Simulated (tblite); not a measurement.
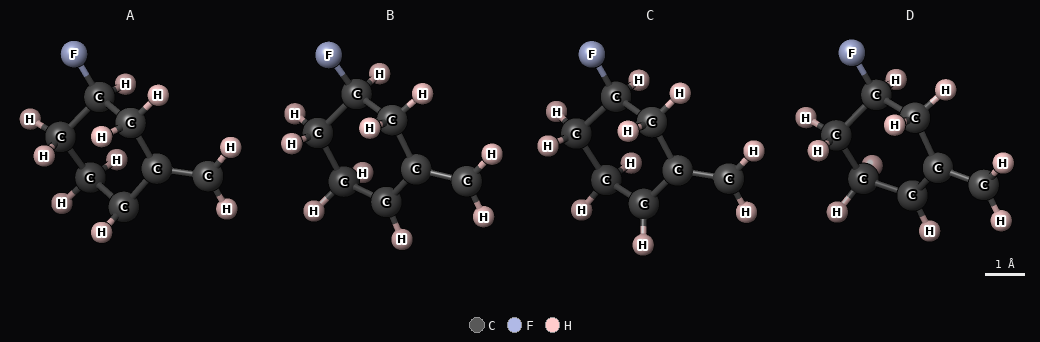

4 geometries from one relaxation of C7H10F (multiplicity 2), in shuffled order. The picture is a ball-and-stick view, seen from a free direction.

Level of theory: tblite 0.8.0, GFN2-xTB geometry optimisation, gas phase. 

### Put them in the order of the run, from the start to the converged end.

A, C, B, D. They are steps 0, 14, 28, 91, at +28.1 kcal/mol, +12.6 kcal/mol, +4.42 kcal/mol relative to the last. The energy falls by 28.1 kcal/mol in 91 geometry steps. The largest move after the best rigid fit is that of an H atom, 1.80 Å. Largest moves by element: H 1.80 Å, C 0.50 Å, F 0.11 Å. Near-neighbour distances that change, for instance: C–C 1.489 → 1.382 Å, C–C 1.526 → 1.487 Å, C–C 1.339 → 1.374 Å, C–H 1.123 → 1.094 Å. Bond angles that change, for instance: C–C–C 108.3° → 124.7°, C–C–C 104.8° → 111.6°, C–C–C 106.9° → 112.4°.

Timing: the GFN2-xTB geometry optimisation behind this (18 atoms in its input) needed 0.45 s of wall time on one thread of Arm Neoverse V2, with a peak memory of 0.18 GiB. The host was shared with other jobs.
